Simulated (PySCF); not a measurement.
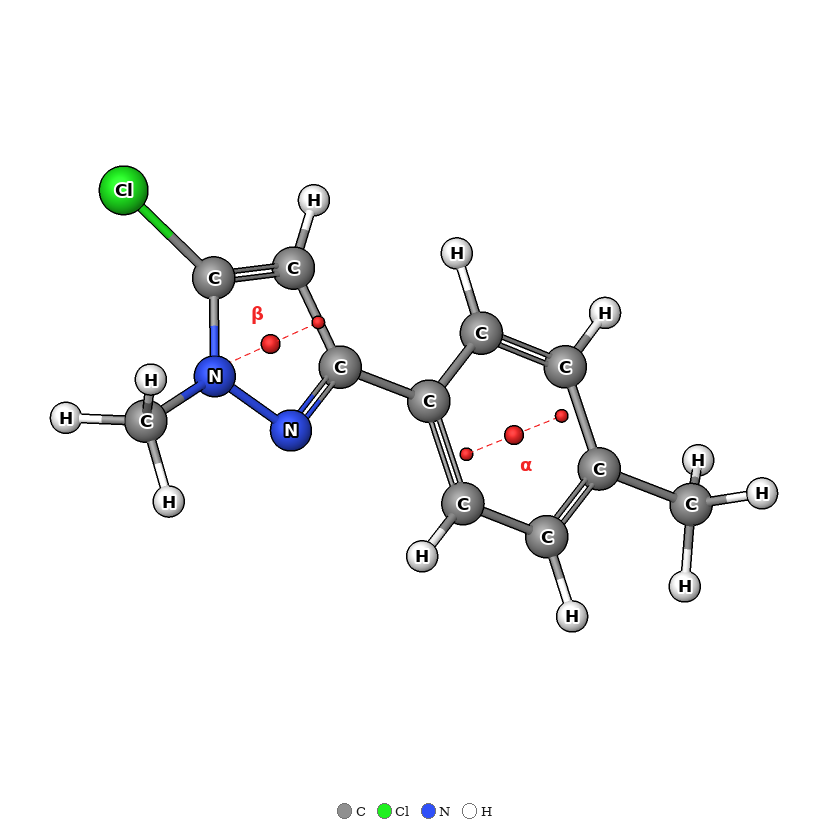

The small points mark where nucleus-independent chemical shifts (NICS) were computed: at the centre of each lettered ring and 1 Å above and below it. The geometry was computed by an optimisation with GFN2-xTB. No frequency run is at hand to confirm it as a minimum. Properties computed with GIAO KT3/pcSseg-1 NMR shielding, non-relativistic, gas phase (PySCF 2.14.0).

Give NICS(0), NICS(1) and the out-of-plane component NICS(1)zz for each ring (means of the two sides).

```json
{"ring": "α", "members": "C6", "NICS(0)": "−7.4", "NICS(1)": "−9.8", "NICS(1)zz": "−23.4"}
{"ring": "β", "members": "C3N2", "NICS(0)": "−11.2", "NICS(1)": "−9.5", "NICS(1)zz": "−22.2"}
```

Values in ppm.

What do the values say about the ring currents?

Answer. Ring α: diatropic, as in an aromatic ring. Ring β: diatropic, as in an aromatic ring. NICS is one index among several.

The KT3/pcSseg-1 NMR shielding run behind this (25 atoms in its input) took 20 s on one thread of Arm Neoverse V1, with a peak memory of 0.53 GiB. The host was shared with other jobs, which can slow a run.
